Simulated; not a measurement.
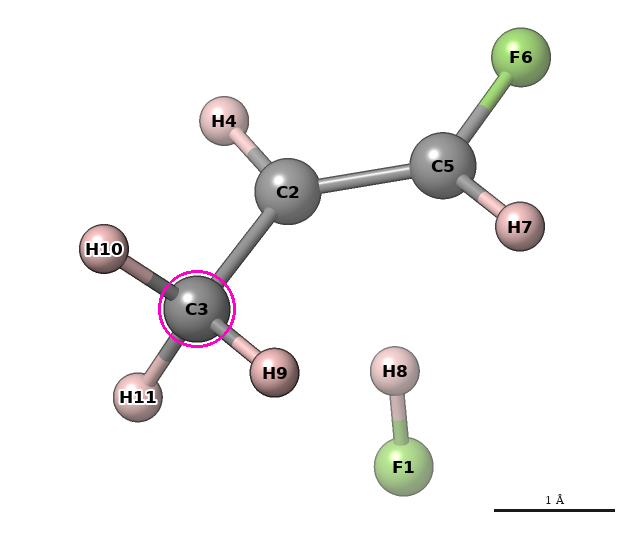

Orthographic view. Depth is shown by fading: the farther an atom, the more it takes the colour of the background. Computed geometry: PBE0-D4/def2-TZVP optimisation.

> Which atoms are bonded to the circled atom?

The circled atom is C3; it is bonded to C2, H9, H10, H11.

> Of C5 and H7, which is nearer the viewer?

H7; the bond to C5 points away from the viewer, so it looks shorter than its 1.09 Å.

> What is the shortest path along bonds from the circled atom to F6?

C3–C2–C5–F6, 3 bonds; through space the two are 3.71 Å apart.

> Which atom is farthest from the viewer?

F1, 1.8 Å behind the mean position.

Run time: the PBE0-D4/def2-TZVP run behind this (11 atoms in its input) needed 19 s on 4 threads (processor not recorded). The program was a development build.
